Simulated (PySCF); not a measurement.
# Run report: C3H12OSi2, NMR shielding calculation

- system: C3H12OSi2, SMILES C[SiH2]O[SiH](C)C
- method: GIAO PBE0/pcSseg-1 NMR shielding, non-relativistic, gas phase (PySCF 2.14.0)

The geometry comes from this level: GFN2-xTB. Figures and captions count atoms from 1; the log counts them from 0 in places.

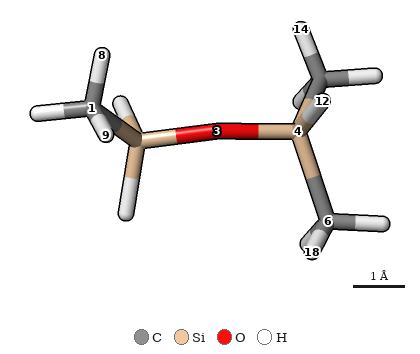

*The input geometry (stick view, seen at a tilt; atoms are numbered from 1 in the order of the input).*

## Key numbers

| quantity | value |
| --- | --- |
| outcome | converged |
| total energy | −775.339846 hartree |
| HOMO | −8.07 eV |
| LUMO | 0.92 eV |
| dipole moment | 0.29 D |
| isotropic shielding, C | 185.6 to 186.6 ppm |
| isotropic shielding, Si | 355.1 to 376.2 ppm |
| isotropic shielding, O | 292.5 ppm |
| isotropic shielding, H | 26.5 to 32.0 ppm |
| hardware | 1 CPU thread, shared host |
| wall time | 20 s |
| peak memory | 1.1 GiB |

## Input file
```
{"job": {"xc": "PBE0", "basis": "pcSseg-1", "kind": "nmr", "pop": false}, "charge": 0, "multiplicity": 1}
C      3.159265    -0.064897     0.898017
Si     1.789153     0.440043    -0.309035
O      0.380866    -0.055902     0.320457
Si    -1.207385    -0.344592     0.528414
C     -1.838354    -1.421913    -0.902790
C     -2.137949     1.310118     0.582708
H      4.132796     0.242589     0.528371
H      3.185637    -1.141619     1.041765
H      3.017735     0.390910     1.874182
H      1.715669     1.896374    -0.462641
H      1.947041    -0.218406    -1.609558
H     -1.261773    -1.050490     1.813857
H     -1.759468    -0.904202    -1.855312
H     -1.264184    -2.340143    -0.982844
H     -2.879111    -1.697072    -0.763100
H     -2.060711     1.840885    -0.362762
H     -3.192918     1.165428     0.793573
H     -1.735071     1.959208     1.354474
```

The first line tells a small driver script what to run in PySCF; the rest is the geometry in Å.

Command:
```bash
OMP_NUM_THREADS=1 python <driver script> task.json out
```

## Log
```
coarse grid: 15032 points
cycle   1  E = -775.1442296905  dE =  2.843e-01  |g| = 8.758e-01  |ddm| = 3.641e+00
cycle   2  E = -774.9646172805  dE =  1.796e-01  |g| = 1.300e+00  |ddm| = 1.768e+00
cycle   3  E = -775.2896937677  dE = -3.251e-01  |g| = 1.648e-01  |ddm| = 1.260e+00
cycle   4  E = -775.2951337913  dE = -5.440e-03  |g| = 3.562e-02  |ddm| = 1.427e-01
cycle   5  E = -775.2954497517  dE = -3.160e-04  |g| = 4.831e-03  |ddm| = 3.294e-02
cycle   6  E = -775.2954552038  dE = -5.452e-06  |g| = 1.086e-03  |ddm| = 6.738e-03
final grid: 133152 points
cycle   7  E = -775.3398203225  dE = -2.051e-05  |g| = 1.095e-02  |ddm| = 1.992e-02
cycle   8  E = -775.3397968807  dE =  2.344e-05  |g| = 1.552e-02  |ddm| = 1.780e-02
cycle   9  E = -775.3398451319  dE = -4.825e-05  |g| = 1.602e-03  |ddm| = 1.103e-02
cycle  10  E = -775.3398456431  dE = -5.113e-07  |g| = 1.477e-04  |ddm| = 1.354e-03
cycle  11  E = -775.3398456477  dE = -4.596e-09  |g| = 4.049e-05  |ddm| = 1.764e-04
cycle  12  E = -775.3398456481  dE = -3.445e-10  |g| = 8.467e-06  |ddm| = 5.078e-05
```

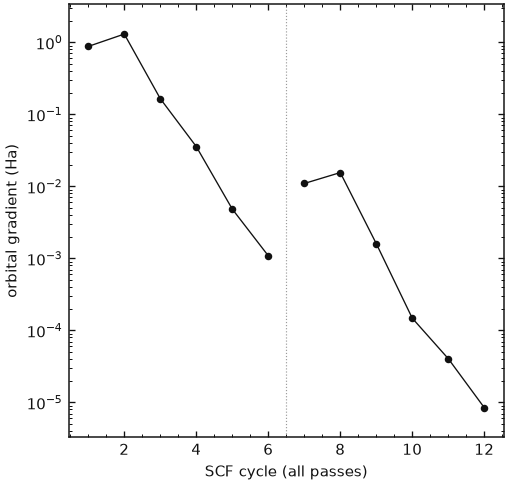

*Convergence of the self-consistent field: orbital gradient against the SCF cycle. The dotted line marks the change from a coarse to the final integration grid.*

The first 6 cycles use a coarse grid, the final grid takes over at cycle 7, and the field converges after 12 cycles in all.

```
converged SCF energy = -775.3398456481

GIAO shielding tensors (ppm)
atom      isotropic    diamagn.    paramagn.     s11        s22        s33       span
  0 C      186.633     253.896     -67.263    173.754    189.745    196.399     22.644
  1 Si     376.222     882.069    -505.847    323.177    378.243    427.245    104.068
  2 O      292.544     402.277    -109.733    227.990    318.812    330.829    102.839
  3 Si     355.148     881.521    -526.373    314.471    363.931    387.044     72.574
  4 C      185.573     255.826     -70.253    176.810    186.243    193.666     16.856
  5 C      185.567     255.643     -70.076    176.785    186.246    193.670     16.885
  6 H       31.977      27.993       3.984     28.083     28.127     39.721     11.638
  7 H       31.167      31.320      -0.154     27.115     29.158     37.227     10.112
  8 H       31.166      31.144       0.023     27.116     29.156     37.227     10.112
  9 H       26.512      31.374      -4.862     22.386     26.001     31.149      8.763
 10 H       26.512      31.484      -4.972     22.386     26.002     31.148      8.763
 11 H       26.458      30.597      -4.139     23.015     25.035     31.324      8.309
 12 H       31.415      32.992      -1.577     27.902     29.353     36.990      9.088
 13 H       31.280      32.165      -0.885     26.998     28.959     37.881     10.882
 14 H       31.862      29.616       2.246     27.593     28.935     39.058     11.464
 15 H       31.414      32.873      -1.459     27.902     29.354     36.984      9.082
 16 H       31.863      29.495       2.367     27.593     28.932     39.062     11.469
 17 H       31.279      31.882      -0.603     26.996     28.963     37.879     10.882
```

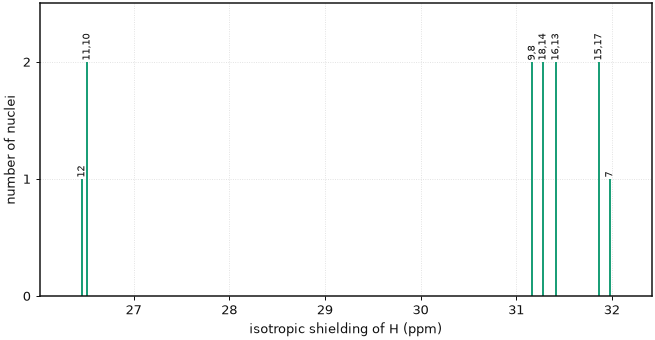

*Isotropic shieldings of the hydrogen nuclei in this fixed geometry, labelled by atom number; shielding grows to the right, so chemical shift grows to the left.*

The least shielded is H12 (26.5 ppm), the most shielded H7 (32.0 ppm).

Hardware used: one thread of Arm Neoverse V2. The machine was shared with other jobs.
